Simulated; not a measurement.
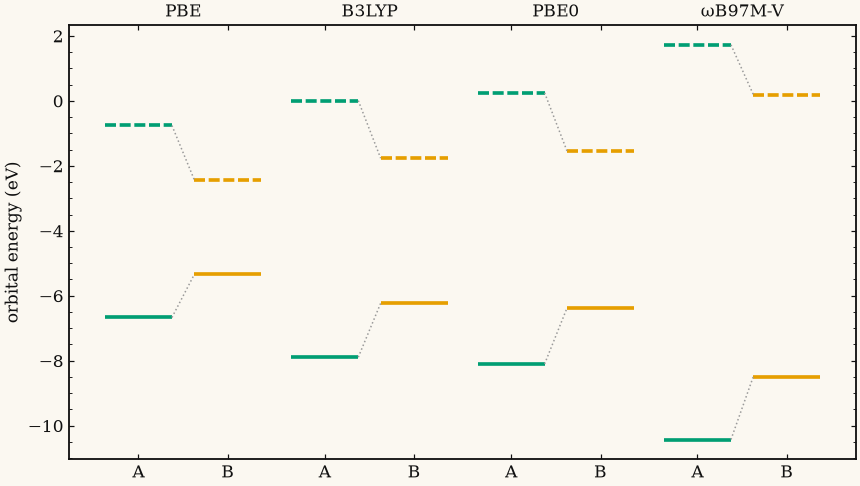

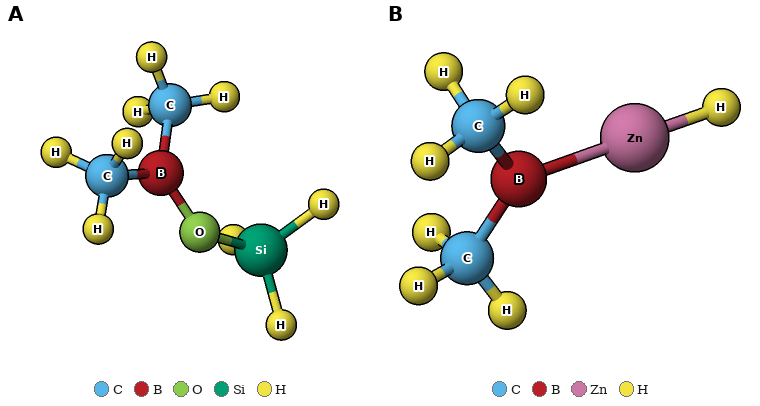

One change: A, C₂H₉BOSi (SMILES CB(C)O[SiH3]), becomes B, C₂H₇BZn (SMILES C[B](C)[ZnH]). SiH₃O (bound through O) on B is replaced by ZnH. HOMO (solid) and LUMO (dashed) computed in def2-TZVPP at PBE0-D4/def2-TZVP geometries, both minima by their frequencies, gas phase. Empty levels above zero depend strongly on the basis.

Question: What does the change do to HOMO and LUMO?

Answer: PBE: the HOMO rises by 1.33 eV, the LUMO falls by 1.67 eV, and the separation goes from 5.91 to 2.91 eV. B3LYP: the HOMO rises by 1.66 eV, the LUMO falls by 1.77 eV, and the separation goes from 7.90 to 4.47 eV. PBE0: the HOMO rises by 1.72 eV, the LUMO falls by 1.79 eV, and the separation goes from 8.35 to 4.84 eV. ωB97M-V: the HOMO rises by 1.94 eV, the LUMO falls by 1.53 eV, and the separation goes from 12.15 to 8.68 eV.

Question: Do the functionals agree on the effect?

Answer: They agree on the direction for both levels; the HOMO shift lies between 1.33 and 1.94 eV and the LUMO shift between −1.79 and −1.53 eV, while the separations themselves differ by up to 6.2 eV between functionals.

Note: one conformer of each flexible molecule.
